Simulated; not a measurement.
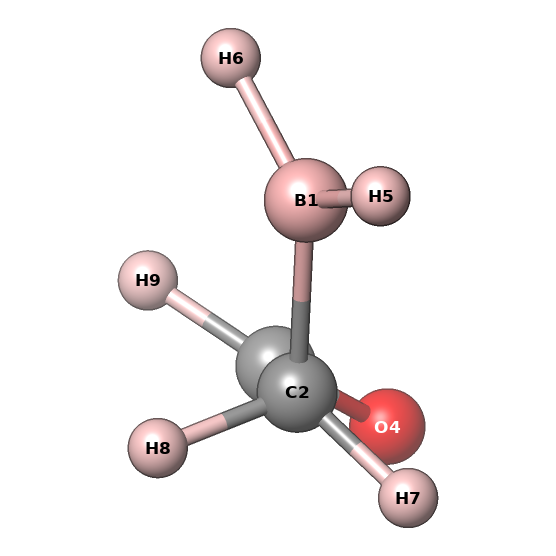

C3 lies behind C2. The molecule seen nearly along the C2–C3 bond, C2 in front. Distant atoms are faded towards the background colour. The computed structure is the end point of a PBE0-D4/def2-TZVP optimisation. No frequency run is at hand to confirm it as a minimum.

Q: What is the torsion angle B1–C2–C3–O4? The sign is positive where the front bond must turn clockwise to cover the back bond.

A: 121°, anticlinal.

The PBE0-D4/def2-TZVP run behind this (9 atoms in its input) took 32 s on 2 threads of Arm Neoverse V2. The host was shared, so the time is rough. The program was a development build.
